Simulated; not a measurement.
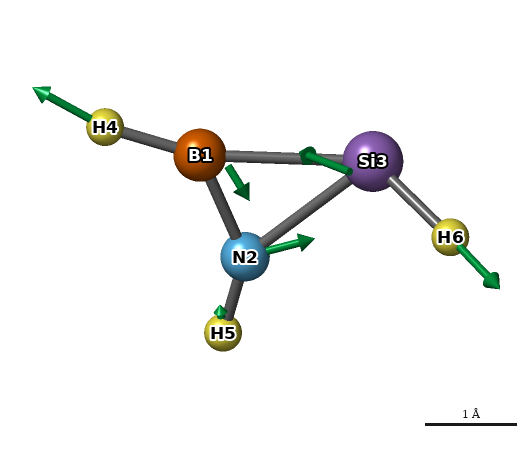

Arrows show the forces on the atoms, 0.3 Å of arrow for 1 eV/Å; forces under a tenth of the largest aren't drawn. State: neutral, doublet. Level of theory: r2SCAN-D4/def2-TZVPP.

Question: On which atom is the force largest, and how large is it?

Answer: On Si3: 3.11 eV/Å.

Question: Which bond do the forces act along most?

Answer: Si3–H6, now 1.375 Å: the forces push its atoms apart, so a first step downhill lengthens it.

List the force components in the frame of the picture (x right, y up, z towards the viewer), in eV/Å.

```json
{"atom": "B1", "Fx": "0.81", "Fy": "−1.30", "Fz": "−0.06"}
{"atom": "N2", "Fx": "1.80", "Fy": "0.47", "Fz": "0.08"}
{"atom": "Si3", "Fx": "−1.89", "Fy": "0.73", "Fz": "−2.36"}
{"atom": "H4", "Fx": "−2.16", "Fy": "1.18", "Fz": "0.46"}
{"atom": "H5", "Fx": "−0.06", "Fy": "0.48", "Fz": "0.24"}
{"atom": "H6", "Fx": "1.49", "Fy": "−1.56", "Fz": "1.65"}
```

Time and hardware: the r2SCAN-D4/def2-TZVPP run behind this (6 atoms in its input) needed 2.6 s on 4 threads (processor not recorded). The program was a development build.
